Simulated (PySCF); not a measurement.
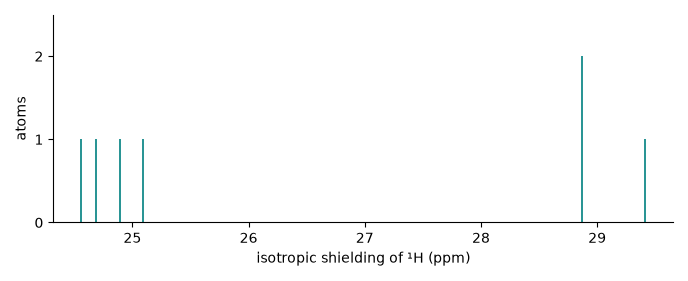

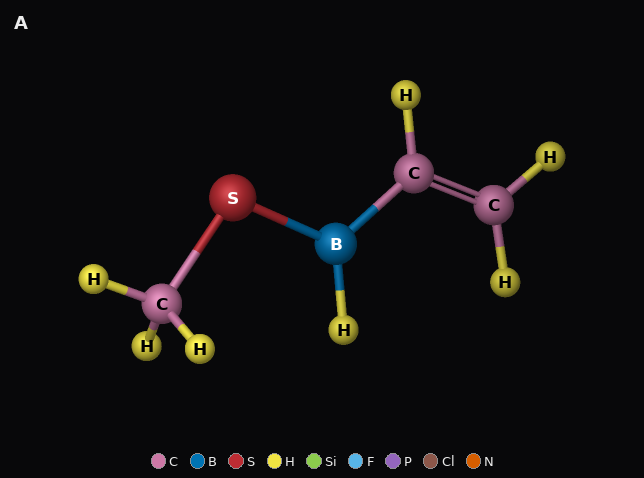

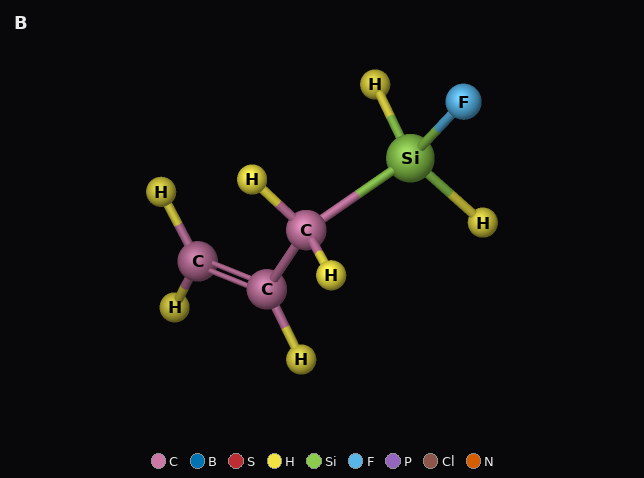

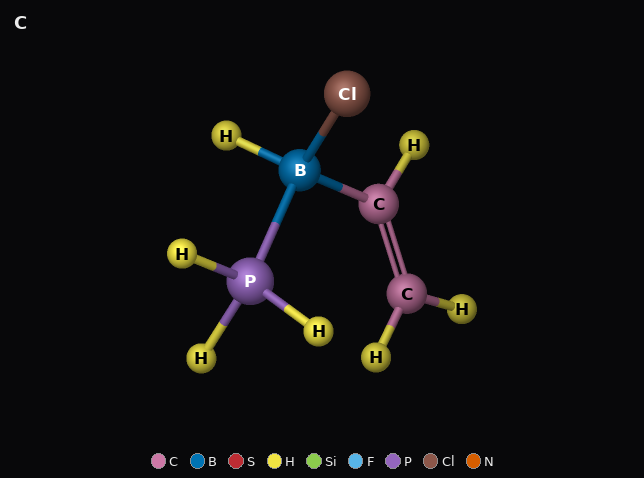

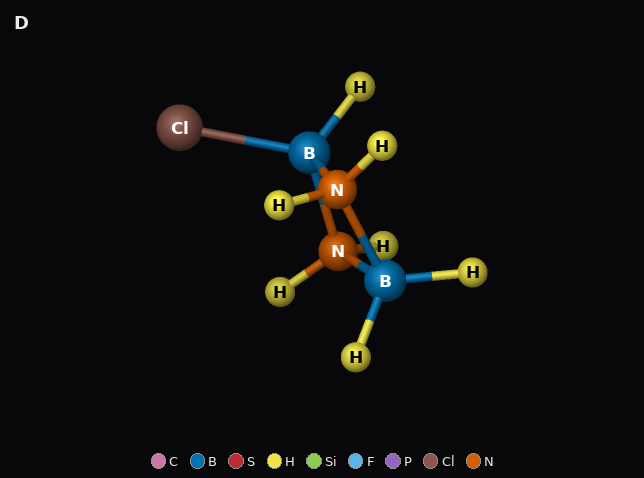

The sticks are computed shieldings of one of the molecules, for one fixed geometry (PBE0-D3(BJ)/def2-SVP) with near-equal lines merged to their mean. Low shielding means a high chemical shift. Method: GIAO B3LYP/pcSseg-2 NMR shielding, non-relativistic, gas phase (PySCF 2.14.0).

Match the spectrum to a structure.

Answer. A, `C=CBSC`. Its 7 H atoms give lines at 24.56, 24.69, 24.90, 25.09, 28.87 (2 atoms), 29.41 ppm.

Cost: 4 timed runs behind this (B3LYP/pcSseg-2 NMR shielding; inputs of 12 atoms) took 34 to 38 s of wall time each, on one thread of Arm Neoverse V1 or Arm Neoverse V2. The hosts were shared, so the times are rough.
